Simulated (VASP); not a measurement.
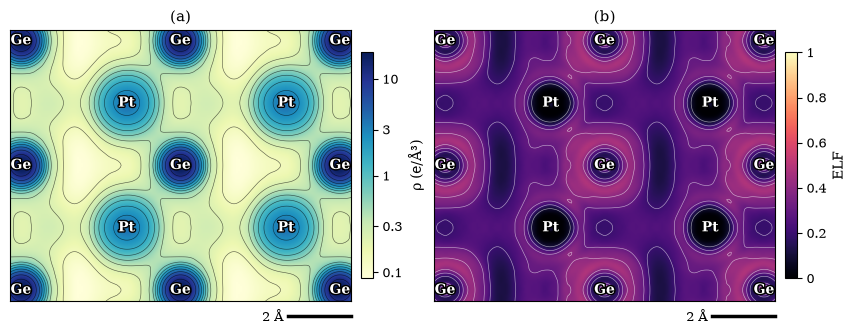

The picture shows: Ge2Pt3. (a) valence pseudo-density; (b) ELF on the (100) plane of the conventional cell.

Space group P-62m; a generated structure, not necessarily the stable one.

Level of theory: Kohn-Sham DFT of a periodic cell, PBE, VASP PAW PBE potentials, recommended (VASP 6.6.1).

The density is the valence pseudo-density of a PAW calculation; it isn't the true density close to the nuclei.

Input file:

```
ALGO     = Normal         # electronic algorithm
EDIFF    = 1E-6           # SCF threshold, eV
ENCUT    = 520            # plane-wave cutoff, eV
GGA      = PE             # functional
ISIF     = 2              # what is computed and relaxed
ISMEAR   = 0              # smearing method
LASPH    = T              # aspherical terms in the spheres
LCHARG   = T              # write CHGCAR
LELF     = T              # ELF
LREAL    = F              # projectors in reciprocal space
LVHAR    = T            
LWAVE    = F              # write WAVECAR
NBANDS   = 37             # bands
NELM     = 100            # most SCF steps
PREC     = Accurate       # precision mode
SIGMA    = 0.1            # smearing width, eV
```

Command:

```sh
cat potpaw_PBE.64/Ge_d/POTCAR potpaw_PBE.64/Pt/POTCAR > POTCAR
mpirun -np 1 vasp_std > vasp.out
```

Below, planes, directions and counts refer to the conventional cell (a = 5.05 Å, b = 5.05 Å, c = 3.95 Å, α = 90.00°, β = 90.00°, γ = 120.00°).

Question: What does the map show?

Answer: The plane passes through Ge and Pt nuclei.
Ge–Pt (2.61 Å): the density is about 0.42 e/Å³ at the midpoint; the ELF is about 0.40 at the midpoint.
Between the atoms the lowest density in this plane is 0.09 e/Å³.

Timing: the PBE single point behind this (5 atoms in its input) needed 46 s of wall time on one MPI rank of AMD EPYC 9R45 (Zen 5). The host was shared, so the time is rough.
